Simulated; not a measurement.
# Simulated STM of V(100)-c(2x2)-Na, hollow site

Aim: Tersoff-Hamann images and vacuum spectra of V(100)-c(2x2)-Na, hollow site.

Method: plane-wave DFT, PBE, built-in PAW, in the first sound run; inputs show where later runs differ.

**1. Set-up**

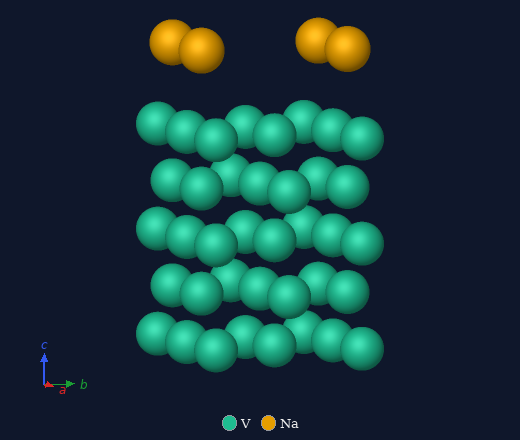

The cell as given, from the side, with the c axis up (vanadium teal, sodium orange). 2×1×1 cells are drawn. Some periodic images of atoms are drawn too.

The cell holds 11 atoms: 10 V and 1 Na. Its edges and angles: a = 4.271 Å, b = 4.271 Å, c = 25.494 Å, α = 90.0°, β = 90.0°, γ = 90.0°. Vacuum lies along c.

**2. Relaxing the slab**

The structure is relaxed first, because levels and dipoles at a surface follow the positions of the outer atoms.

Contents of input.yaml:

```yaml
crystal:
  lattice:
    - [4.2709249584, 0.0, 0.0]
    - [0.0, 4.2709249584, 0.0]
    - [0.0, 0.0, 25.4941686984]
  atoms:
    - { symbol: V, position: [0.0, 0.0, 0.3334095769] }
    - { symbol: V, position: [0.5, 0.5, 0.3334095769] }
    - { symbol: V, position: [0.0, 0.5, 0.3926388077] }
    - { symbol: V, position: [0.5, 0.0, 0.3926388077] }
    - { symbol: V, position: [0.0, 0.0, 0.4518680384] }
    - { symbol: V, position: [0.5, 0.5, 0.4518680384] }
    - { symbol: V, position: [0.0, 0.5, 0.5110972691] }
    - { symbol: V, position: [0.5, 0.0, 0.5110972691] }
    - { symbol: V, position: [0.0, 0.0, 0.5703264998] }
    - { symbol: V, position: [0.5, 0.5, 0.5703264998] }
    - { symbol: Na, position: [0.5, 0.0, 0.6665904231] }
kpoints:
  mp_grid: { grid: [7, 7, 1] }
hamiltonian:
  xc: pbe
scf:
  occupations: { method: fermi_dirac, width: 0.1 }
  convergence: { dr2_threshold: 1.0e-08 }
efield:
  axis: 3
  dipole_correction: true
  ramp_position: 0.97
  ramp_width: 0.06
relax:
  f_tol: 0.015
  max_steps: 90
  constraints: [{ sites: [0, 1, 2, 3] }]
output:
  write_potential: true
  write_density: true
  volumetric_format: npy
```

On the command line:

```sh
$ dft run input.yaml --threads 4 --pin off --max-ram 6144MiB --backend cpu --events-out ev --progress --plain --runs-dir out
```

Numbers of over 12 decimals in the logs are rounded to 6 here.

The program printed:

```text
Engine: dft, x86_64-unknown-linux-gnu
Pseudopotentials: kind: paw
Pseudopotential: V, paw, valence charge 13, recommended cutoff 420 eV (normal), V.paw
Pseudopotential: Na, paw, valence charge 9, recommended cutoff 420 eV (normal), Na.paw
Functional definition: PBE
  parameter kappa = 0.804
  parameter beta = 0.066725
  exchange = pbe_x(kappa = kappa, mu = beta*pi^2/3)
  correlation = pbe_c(beta = beta)
Crystal: 11 atoms, lattice volume = 465.034 Å³
Basis set: ecut = 420 eV, 9029 PW (Γ), exchange–correlation on 60×60×360 points (8 copies of the dense FFT grid, shifted against one another)
Bands: 84, of which v1, the nominal top of the filled ones, is band 70 counted from 1 (69 counted from 0)
Symmetry: 8 space group operations
Space group: P4mm (ITA 99), of the structure as read, at distance tolerance 7.7e-5 Å
k-points: 10 of 49
Non-local potential: V, projectors of the file, l = 0: 3, l = 1: 2, l = 2: 3, l = 3: 1
Non-local potential: Na, projectors of the file, l = 0: 3, l = 1: 2, l = 2: 1
PAW form: soft (Blöchl's): semilocal exchange-correlation on the pseudo side does not see the compensation charge
PAW one-centre angular grid: V, 590 points (default); XC on 64 Gauss nodes
PAW one-centre angular grid: Na, 110 points (default); XC on 64 Gauss nodes
Initial density: superposition of atomic densities (neutral atoms: chi_scale 0, normalization atom), corrected by the library's trained network
Initial wavefunctions: pseudopotential atomic-orbital guess
Functional: x = pbe(κ = 0.804, μ = 0.219515), c = pbe(β = 0.066725)
SCF iter   1: F=—  HF=-30605.117400 eV  |F-HF|=—  |Δ(HF+E_count)|=         —  Δρ=8.24e-3  dr2=5.09e-1  ethr=1.77e-3  p=0.171 e·Å  D=6.64e-2 V/Å  ΔV_dip=-1.69 eV  dr2_dipole=7.46e-2  V_vac-E_F(+/−)=2.16/3.85 eV  ⟨swp⟩=8.6  Hψ=3441  notcnv=0
efield: sawtooth ramp at fractional position 0.9700 (set: `efield.ramp_position`, or a place that a band, a saddle search or an elastic batch's reference lends), width 0.0600; the density the first Hamiltonian is built on has a dipole p = 0.171 e·Å; the dipole correction subtracts the counter field D = 6.64e-2 V/Å, which shifts the + side's vacuum level by -1.69 eV against the − side's; the planar-averaged density in the ramp window peaks in size at 4.1e-5 e/Å³
preconditioner: auto → LDOS  [metal: Δε(μ)=0.006 eV  Ē_g=2.437 eV  σ=0.100 eV  W_gap=0.01  n_scr=98 (ndim 8)  ℏωp=12.3 eV  f_vac=0.571  D(μ)=18.03/eV (n_scr^D=140)  β→1.0]
SCF iter   2: F=—  HF=-30605.104583 eV  |F-HF|=—  |Δ(HF+E_count)|=   1.28e-2  Δρ=5.24e-3  dr2=1.14e-1  ethr=3.66e-4  p=0.153 e·Å  D=5.96e-2 V/Å  ΔV_dip=-1.52 eV  dr2_dipole=1.72e-4  V_vac-E_F(+/−)=2.27/3.79 eV  ⟨swp⟩=3.5  Hψ=1438  notcnv=0
SCF iter   3: F=—  HF=-30605.094522 eV  |F-HF|=—  |Δ(HF+E_count)|=   1.01e-2  Δρ=2.23e-3  dr2=3.28e-2  ethr=8.20e-5  p=0.155 e·Å  D=6.04e-2 V/Å  ΔV_dip=-1.54 eV  dr2_dipole=3.13e-7  V_vac-E_F(+/−)=2.26/3.80 eV  ⟨swp⟩=2.8  Hψ=1524  notcnv=0
SCF iter   4: F=—  HF=-30605.092633 eV  |F-HF|=—  |Δ(HF+E_count)|=   1.89e-3  Δρ=5.74e-4  dr2=2.07e-3  ethr=2.36e-5  p=0.158 e·Å  D=6.13e-2 V/Å  ΔV_dip=-1.56 eV  dr2_dipole=4.83e-6  V_vac-E_F(+/−)=2.25/3.81 eV  ⟨swp⟩=2.0  Hψ=986  notcnv=0
SCF iter   5: F=—  HF=-30605.092555 eV  |F-HF|=—  |Δ(HF+E_count)|=   7.89e-5  Δρ=1.71e-4  dr2=2.49e-4  ethr=1.49e-6  p=0.160 e·Å  D=6.22e-2 V/Å  ΔV_dip=-1.59 eV  dr2_dipole=1.90e-7  V_vac-E_F(+/−)=2.24/3.82 eV  ⟨swp⟩=2.3  Hψ=1167  notcnv=0
SCF iter   6: F=—  HF=-30605.092555 eV  |F-HF|=—  |Δ(HF+E_count)|=   8.00e-7  Δρ=6.87e-5  dr2=4.33e-5  ethr=1.79e-7  p=0.162 e·Å  D=6.29e-2 V/Å  ΔV_dip=-1.60 eV  dr2_dipole=9.65e-6  V_vac-E_F(+/−)=2.23/3.83 eV  ⟨swp⟩=2.7  Hψ=1479  notcnv=0
SCF iter   7: F=—  HF=-30605.092689 eV  |F-HF|=—  |Δ(HF+E_count)|=   1.34e-4  Δρ=3.86e-5  dr2=1.16e-5  ethr=3.12e-8  p=0.163 e·Å  D=6.33e-2 V/Å  ΔV_dip=-1.61 eV  dr2_dipole=5.99e-7  V_vac-E_F(+/−)=2.23/3.84 eV  ⟨swp⟩=2.3  Hψ=1147  notcnv=0
SCF iter   8: F=—  HF=-30605.092586 eV  |F-HF|=—  |Δ(HF+E_count)|=   1.03e-4  Δρ=1.25e-5  dr2=1.55e-6  ethr=8.33e-9  p=0.163 e·Å  D=6.35e-2 V/Å  ΔV_dip=-1.62 eV  dr2_dipole=2.51e-7  V_vac-E_F(+/−)=2.22/3.84 eV  ⟨swp⟩=2.3  Hψ=1111  notcnv=0
SCF iter   9: F=—  HF=-30605.092587 eV  |F-HF|=—  |Δ(HF+E_count)|=   4.26e-7  Δρ=3.91e-6  dr2=1.81e-7  ethr=1.12e-9  p=0.164 e·Å  D=6.36e-2 V/Å  ΔV_dip=-1.62 eV  dr2_dipole=1.89e-8  V_vac-E_F(+/−)=2.22/3.85 eV  ⟨swp⟩=2.5  Hψ=1202  notcnv=0
SCF iter  10: F=—  HF=-30605.092587 eV  |F-HF|=—  |Δ(HF+E_count)|=   4.48e-8  Δρ=1.61e-6  dr2=2.05e-8  ethr=1.30e-10  p=0.164 e·Å  D=6.36e-2 V/Å  ΔV_dip=-1.62 eV  dr2_dipole=1.56e-10  V_vac-E_F(+/−)=2.22/3.85 eV  ⟨swp⟩=2.4  Hψ=1136  notcnv=0
SCF iter  11: F=-30605.092587 eV  HF=-30605.092587 eV  |F-HF|=2.85e-9  |Δ(HF+E_count)|=   1.09e-8  Δρ=7.94e-7  dr2=3.82e-9  ethr=7.19e-12  p=0.164 e·Å  D=6.37e-2 V/Å  ΔV_dip=-1.62 eV  dr2_dipole=1.08e-10  V_vac-E_F(+/−)=2.22/3.85 eV  ⟨swp⟩=11.1  Hψ=5481  notcnv=0
SCF 1 converged in 11 iterations: F = -30605.092587 eV  dr2 = 3.82e-9
  greatest PAW one-centre occupation: 1.000 electrons in one spin orbital (limit 2), on the V atom at site 6 (counted from 0), in its partial waves of l = 0
relax step   1: F+E_penalty+E_count = -30605.09258681 eV  Δ(F+E_penalty+E_count) = +0.000e0 eV  max|allowed force component| = 1.173e0 eV/Å  Δτ_max = 0.0000 Å  (11 SCF iters, accepted)
Initial density: handed on by an earlier stage of this run
Initial wavefunctions: those handed on with the density
SCF iter   1: F=—  HF=-30605.638780 eV  |F-HF|=—  |Δ(HF+E_count)|=         —  Δρ=2.00e-2  dr2=6.15e0  ethr=3.10e-3  p=0.164 e·Å  D=6.37e-2 V/Å  ΔV_dip=-1.62 eV  dr2_dipole=3.23e-3  V_vac-E_F(+/−)=2.30/3.92 eV  ⟨swp⟩=3.6  Hψ=1838  notcnv=0
efield: sawtooth ramp at fractional position 0.9700 (set: `efield.ramp_position`, or a place that a band, a saddle search or an elastic batch's reference lends), width 0.0600; the density the first Hamiltonian is built on has a dipole p = 0.164 e·Å; the dipole correction subtracts the counter field D = 6.37e-2 V/Å, which shifts the + side's vacuum level by -1.62 eV against the − side's; the planar-averaged density in the ramp window peaks in size at 2.3e-6 e/Å³
preconditioner: auto → LDOS  [metal: Δε(μ)=0.039 eV  Ē_g=2.589 eV  σ=0.100 eV  W_gap=0.10  n_scr=98 (ndim 8)  ℏωp=12.3 eV  f_vac=0.570  D(μ)=13.84/eV (n_scr^D=114)  β→1.0]
SCF iter   2: F=—  HF=-30605.441673 eV  |F-HF|=—  |Δ(HF+E_count)|=   1.97e-1  Δρ=1.35e-2  dr2=1.81e0  ethr=3.10e-3  p=0.160 e·Å  D=6.22e-2 V/Å  ΔV_dip=-1.59 eV  dr2_dipole=5.01e-2  V_vac-E_F(+/−)=2.26/3.84 eV  ⟨swp⟩=2.6  Hψ=1243  notcnv=0
[...]
SCF iter  10: F=-30605.399765 eV  HF=-30605.399765 eV  |F-HF|=3.42e-9  |Δ(HF+E_count)|=   1.75e-8  Δρ=5.83e-7  dr2=3.39e-9  ethr=1.11e-12  p=0.155 e·Å  D=6.04e-2 V/Å  ΔV_dip=-1.54 eV  dr2_dipole=8.95e-10  V_vac-E_F(+/−)=2.30/3.84 eV  ⟨swp⟩=8.0  Hψ=5706  notcnv=0
SCF 3 converged in 10 iterations: F = -30605.399765 eV  dr2 = 3.39e-9
  greatest PAW one-centre occupation: 1.000 electrons in one spin orbital (limit 2), on the V atom at site 2 (counted from 0), in its partial waves of l = 0
relax step   3: F+E_penalty+E_count = -30605.39976513 eV  Δ(F+E_penalty+E_count) = -3.380e-2 eV  max|allowed force component| = 1.616e-1 eV/Å  Δτ_max = 0.0790 Å  (10 SCF iters, accepted)
[...]
relax step   4: F+E_penalty+E_count = -30605.40276839 eV  Δ(F+E_penalty+E_count) = -3.003e-3 eV  max|allowed force component| = 2.641e-2 eV/Å  Δτ_max = 0.0207 Å  (9 SCF iters, accepted)
[...]
relax step   5: F+E_penalty+E_count = -30605.40287854 eV  Δ(F+E_penalty+E_count) = -1.102e-4 eV  max|allowed force component| = 2.413e-2 eV/Å  Δτ_max = 0.0100 Å  (8 SCF iters, accepted)
SCF iter   1: F=—  HF=-30605.403182 eV  |F-HF|=—  |Δ(HF+E_count)|=         —  Δρ=7.28e-4  dr2=9.72e-3  ethr=8.92e-5  p=0.156 e·Å  D=6.06e-2 V/Å  ΔV_dip=-1.54 eV  dr2_dipole=5.22e-4  V_vac-E_F(+/−)=2.29/3.84 eV  ⟨swp⟩=1.4  Hψ=1059  notcnv=0
efield: sawtooth ramp at fractional position 0.9700 (set: `efield.ramp_position`, or a place that a band, a saddle search or an elastic batch's reference lends), width 0.0600; the density the first Hamiltonian is built on has a dipole p = 0.156 e·Å; the dipole correction subtracts the counter field D = 6.06e-2 V/Å, which shifts the + side's vacuum level by -1.54 eV against the − side's; the planar-averaged density in the ramp window peaks in size at 4.4e-6 e/Å³
preconditioner: auto → LDOS  [metal: Δε(μ)=0.034 eV  Ē_g=2.553 eV  σ=0.100 eV  W_gap=0.09  n_scr=98 (ndim 8)  ℏωp=12.3 eV  f_vac=0.575  D(μ)=13.97/eV (n_scr^D=114)  β→1.0]
SCF iter   2: F=—  HF=-30605.402987 eV  |F-HF|=—  |Δ(HF+E_count)|=   1.95e-4  Δρ=5.00e-4  dr2=3.77e-3  ethr=6.99e-6  p=0.155 e·Å  D=6.05e-2 V/Å  ΔV_dip=-1.54 eV  dr2_dipole=1.90e-4  V_vac-E_F(+/−)=2.29/3.84 eV  ⟨swp⟩=1.2  Hψ=972  notcnv=0
SCF iter   3: F=—  HF=-30605.402908 eV  |F-HF|=—  |Δ(HF+E_count)|=   7.88e-5  Δρ=7.44e-5  dr2=6.30e-5  ethr=2.71e-6  p=0.156 e·Å  D=6.06e-2 V/Å  ΔV_dip=-1.54 eV  dr2_dipole=7.16e-6  V_vac-E_F(+/−)=2.29/3.84 eV  ⟨swp⟩=2.0  Hψ=902  notcnv=0
SCF iter   4: F=—  HF=-30605.403130 eV  |F-HF|=—  |Δ(HF+E_count)|=   2.21e-4  Δρ=1.71e-5  dr2=2.01e-6  ethr=4.53e-8  p=0.156 e·Å  D=6.06e-2 V/Å  ΔV_dip=-1.54 eV  dr2_dipole=1.28e-7  V_vac-E_F(+/−)=2.29/3.84 eV  ⟨swp⟩=2.5  Hψ=1150  notcnv=0
SCF iter   5: F=—  HF=-30605.403001 eV  |F-HF|=—  |Δ(HF+E_count)|=   1.29e-4  Δρ=4.00e-6  dr2=7.76e-8  ethr=1.45e-9  p=0.156 e·Å  D=6.06e-2 V/Å  ΔV_dip=-1.54 eV  dr2_dipole=1.11e-9  V_vac-E_F(+/−)=2.29/3.84 eV  ⟨swp⟩=3.2  Hψ=1574  notcnv=0
SCF iter   6: F=—  HF=-30605.403001 eV  |F-HF|=—  |Δ(HF+E_count)|=   9.05e-8  Δρ=1.40e-6  dr2=1.32e-8  ethr=7.19e-12  p=0.156 e·Å  D=6.06e-2 V/Å  ΔV_dip=-1.54 eV  dr2_dipole=1.54e-12  V_vac-E_F(+/−)=2.29/3.84 eV  ⟨swp⟩=11.7  Hψ=5886  notcnv=0
SCF iter   7: F=-30605.403001 eV  HF=-30605.403001 eV  |F-HF|=7.28e-11  |Δ(HF+E_count)|=   1.17e-8  Δρ=3.98e-7  dr2=1.29e-9  ethr=7.19e-12  p=0.156 e·Å  D=6.06e-2 V/Å  ΔV_dip=-1.54 eV  dr2_dipole=1.16e-14  V_vac-E_F(+/−)=2.29/3.84 eV  ⟨swp⟩=9.9  Hψ=4793  notcnv=0
SCF 6 converged in 7 iterations: F = -30605.403001 eV  dr2 = 1.29e-9
relax step   6: F+E_penalty+E_count = -30605.40300140 eV  Δ(F+E_penalty+E_count) = -1.229e-4 eV  max|allowed force component| = 4.919e-4 eV/Å  Δτ_max = 0.0035 Å  (7 SCF iters, accepted)
NSCF: frozen V_eff on 10 k-points
the band table was solved once a step of the walk had ended and its energy, with any forces and stress, was formed, with the checks that follow a solve (3835 applications of the Hamiltonian). They found nothing against the state; the energy, forces and stress were not computed again (output.eigenvalues in the input reference)
WARN: The output density's exchange-correlation potential varies sharply where the density is thin. Do not read a vacuum level from v_tot or v_xc, or from such a field of the output density. On a cell that repeats whose density bears no net charge and no dipole along the vacuum's axis use v_es (v_loc + v_h of the components); under efield.dipole_correction with no amplitude use v_es + v_field, which holds any externa [...]
SCF converged after 7 iterations
Free energy (F): -30605.403001 eV
Harris-Foulkes:  -30605.403001 eV  (|F-HF|=7.28e-11)
Internal energy: -30604.927484 eV  (E = F + TS)
E sigma→0 (E₀):  -30605.165243 eV
Entropy (-TS):   -0.475518 eV (-43.229 meV/atom)
Fermi energy:    3.150541 eV
Dipole field:    D = 0.060570 V/Å  (p = 0.155662 e·Å, saw-weighted, corrected)
Work function:   Φ+ = 2.2926 eV   Φ− = 3.8368 eV
Levels:          The Fermi level and band energies are counted from a zero that moves with the ramp; work functions are not
--- Per-component energies (eV) ---
  E_band       = -3439.925716
  E_kinetic    = 3468.177078
  E_local      = -197569.813621  (includes V_loc(G=0)·N_el)
  E_nonlocal   = -332.887602
  E_hartree    = 97349.010928
  E_xc         = -1333.732655
  E_vxc        = -1690.628655  (∫ρ·V_xc dr)
  E_paw        = -11392.603841  (= ΣΔE_a)
  E_vpaw       = -2020.804141  (= ΣTr[D̂ρ^β])
  E_aug_tail   = 0.002620  (compensation charges beyond the density's cutoff)
  E_efield     = 0.004714  (sawtooth field / dipole correction)
  E_vefield    = 8.007031  (∫n·V_field dr)
  E_ewald      = 79206.914894
  E_smearing   = -0.475518  (= −TS)
  E_closure    = 0.000000  (closes the sum)
  Σ components = -30605.403001   (vs F -30605.403001, Δ=0.00e0)
--- Forces (eV/Å), atoms counted from 1 ---
  atom   1  V      0.00000000     0.00000000     1.23925965
  atom   2  V      0.00000000    -0.00000000     1.23925965
  atom   3  V     -0.00000000     0.00000000    -1.23257062
  atom   4  V     -0.00000000     0.00000000    -1.24452877
  atom   5  V     -0.00000000    -0.00000000    -0.00049193
  atom   6  V      0.00000000     0.00000000    -0.00049193
  atom   7  V     -0.00000000    -0.00000000    -0.00040218
  atom   8  V      0.00000000    -0.00000000     0.00015811
  atom   9  V      0.00000000     0.00000000    -0.00027779
  atom  10  V     -0.00000000     0.00000000    -0.00027779
  atom  11  Na     0.00000000     0.00000000     0.00039734
  max |Σ_I F_I| component: 3.37e-5 eV/Å
--- Band table (eV; the first three rows and the last of 10) ---
  k-point 0: bands = [... 66 lower, 3.1589, 3.3255, 3.3901, 3.3901, 3.5463, 3.5463, 3.7822, 3.7822, ... 10 higher]
  k-point 1: bands = [... 66 lower, 3.0229, 3.0789, 3.2450, 3.3457, 3.4592, 3.5250, 3.6788, 3.6838, ... 10 higher]
  k-point 2: bands = [... 66 lower, 2.6870, 2.8151, 2.8821, 3.0700, 3.4114, 3.4462, 3.5947, 3.6727, ... 10 higher]
  k-point 9: bands = [... 66 lower, 2.7720, 2.9207, 2.9240, 3.0437, 3.5127, 3.5613, 3.8006, 3.8177, ... 10 higher]
--- Relaxed structure (6 steps of the walk, 6 accepted, 0 SCFs on fresh bases) ---
  F+E_penalty+E_count = -30605.40300140 eV   max|allowed force component| = 4.919e-4 eV/Å
  atoms:
    - { symbol: V, position: [0.0, 0.0, 0.3334095769] }
    - { symbol: V, position: [0.500000, 0.500000, 0.3334095769] }
    - { symbol: V, position: [0.0, 0.500000, 0.3926388077] }
    - { symbol: V, position: [0.500000, 0.0, 0.3926388077] }
    - { symbol: V, position: [-2.2576492365822283e-18, 0, 0.449921] }
    - { symbol: V, position: [0.500000, 0.500000, 0.449921] }
    - { symbol: V, position: [-1.667265837140812e-18, 0.500000, 0.509660] }
    - { symbol: V, position: [0.500000, 0.0, 0.510097] }
    - { symbol: V, position: [-1.2125555885373734e-17, 0, 0.559871] }
    - { symbol: V, position: [0.500000, 0.500000, 0.559871] }
    - { symbol: Na, position: [0.500000, 0, 0.659128] }
```

Wall time 41 s (4 threads of Intel Xeon Platinum 8559C (Emerald Rapids), shared host); peak memory 1.2 GiB; 2.5 min of CPU time.

This run has no spin polarisation, although V can carry a moment.

The steps of the relaxation:

```
step  energy less that of the first step (eV)  largest force component (eV/Å)
   1                                   0.0000                          1.1728
   2                                  -0.2734                          0.4709
   3                                  -0.3072                          0.1616
   4                                  -0.3102                          0.0264
   5                                  -0.3103                          0.0241
   6                                  -0.3104                          0.0005
```

The run keeps the 8 symmetry operations that it works with, so distortions that break them were not tested.

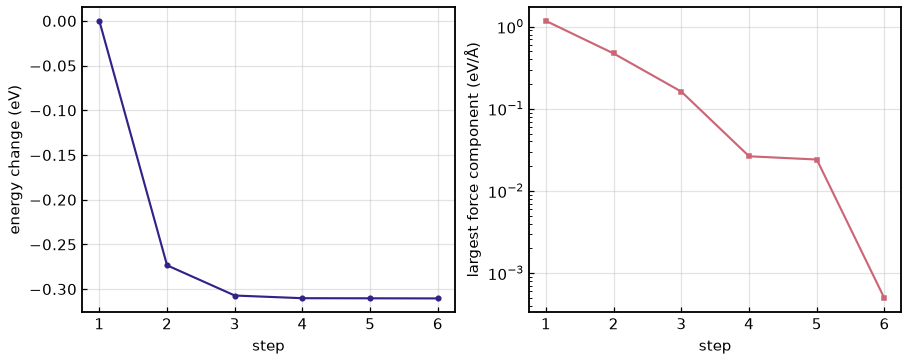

Energy and largest force along the relaxation.

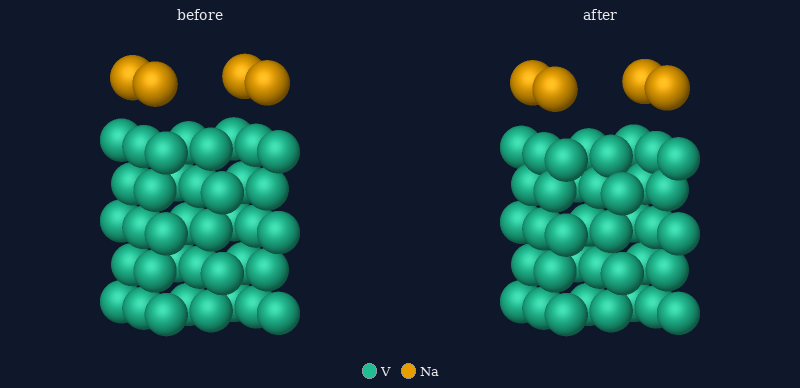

The structure before and after the relaxation, drawn at the same scale.

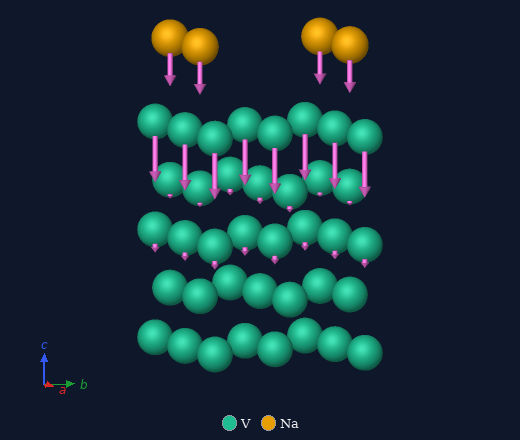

Displacements in the relaxation, exaggerated; the longest in the cell stands for 0.27 Å. 2×1×1 cells are drawn. Some periodic images of atoms are drawn too.

The atoms that moved most (Å):

```
atom     dx     dy      dz  length
  V9  0.000  0.000  -0.267   0.267
 V10  0.000  0.000  -0.267   0.267
Na11  0.000  0.000  -0.190   0.190
  V5  0.000  0.000  -0.050   0.050
  V6  0.000  0.000  -0.050   0.050
  V7  0.000  0.000  -0.037   0.037
  V8  0.000  0.000  -0.026   0.026
```

This step gave:

| Item | Value |
| --- | --- |
| energy at zero smearing | -30605.1652 eV |
| work function, upper face | 2.293 eV |
| work function, lower face | 3.837 eV |
| dipole along the normal | 0.1557 e·Å |
| step between the vacuum levels | -1.544 eV |

The relaxation took 6 steps and lowered the energy by 0.31 eV; the largest force on the free atoms ends at 4.9e-4 eV/Å.

The work function of the upper face is 2.29 eV.

[end of part 1 of 3]

[Logs are printed without paths, hosts, clocks, repeated set-up lines and the standing remarks that a program may print on its own settings, such as how far it seeks lower states.]

[Hosts, paths, dates, database ids (printed as entryN), source tags and the programs' standing remarks are cut or masked in the printed files.]
